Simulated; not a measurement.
System: GeH/GeH/GeH (chair multilayer).

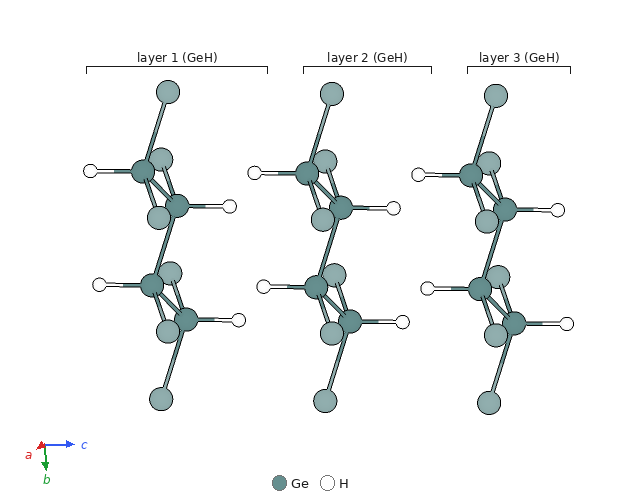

The structure (germanium teal, hydrogen white). 1×2×1 cells are drawn. Some periodic images of atoms are drawn too.

The cell holds 12 atoms: 6 Ge and 6 H. Cell: a = 4.048 Å, b = 4.048 Å, c = 50.200 Å, α = 90.0°, β = 90.0°, γ = 120.0°. Regions: layer 1 (GeH), 4 atoms (2 Ge and 2 H); layer 2 (GeH), 4 atoms (2 Ge and 2 H); layer 3 (GeH), 4 atoms (2 Ge and 2 H). Vacuum lies along c.

```xyz
12
Lattice="4.0482 0.0000 0.0000 -2.0241 3.5059 0.0000 0.0000 0.0000 50.2000" Properties=species:S:1:pos:R:3
Ge    0.0000    2.3373   20.6438
Ge    2.0241    1.1686   19.9096
H     0.0000    2.3373   22.1903
H     2.0241    1.1686   18.3593
Ge    0.0000    2.3373   25.4644
Ge    2.0241    1.1686   24.7356
H     0.0000    2.3373   27.0112
H     2.0241    1.1686   23.1888
Ge    0.0000    2.3373   30.2904
Ge    2.0241    1.1686   29.5562
H     0.0000    2.3373   31.8407
H     2.0241    1.1686   28.0097
```

The structure was relaxed with PBE-D3(BJ). At the settings of the band run the largest force is still 0.05 eV/Å. The runs that relaxed it are not among those shown.

Gaps computed with an electronic-structure code without a self-energy: PBE 0.90 eV and HSE06 1.80 eV.

**Question.** What gap should G0W0 on PBE give (3×3×1 mesh, 571 empty bands, screening to 50 eV, PAW set soft_1 files)?

About 1.52 eV: on its mesh the run moves the gap from 0.88 eV by +0.64 eV. Among the scalar-relativistic levels given, HSE06 is nearest (+0.28 eV). Bands and cutoff are finite, so the gap is not at the basis limit. The miss can reach some tenths of an eV and take either sign; the mesh is an error of its own. The mesh in the plane is coarse for a sheet; gap and any exciton binding can still move on denser ones. The many-body steps are scalar-relativistic: spin-orbit coupling is not in them.

Wall times of the underlying runs (GeH, 12 atoms, cutoff 420 eV), all on 4 threads of AMD EPYC 9R45 (Zen 5), shared host:

| run | level | k-mesh | empty bands | screening cutoff | frequencies | wall time |
| --- | --- | --- | --- | --- | --- | --- |
| SCF and bands | PBE | 6×6×1 | – | – | – | 4.8 s |
| G0W0 | PBE | 3×3×1 | 571 | 50 eV | contour deformation | 35 s |
| SCF and bands | HSE06 | 3×3×1 | – | – | – | 71 s |

[Paths, hosts, dates, memory and timing lines, banners, echoed tables and standing remarks are left out of the program output.]

[Logs are printed without paths, hosts, clocks, repeated set-up lines and the standing remarks that a program may print on its own settings, such as how far it seeks lower states.]

[Runs of the session that timed out or met a known fault of the program may be left out.]

[Cells called generated may have been cut or substituted from an entry of the Crystallography Open Database or the Materials Project.]

[Hosts, paths, dates, database ids (printed as entryN), source tags and the programs' standing remarks are cut or masked in the printed files.]
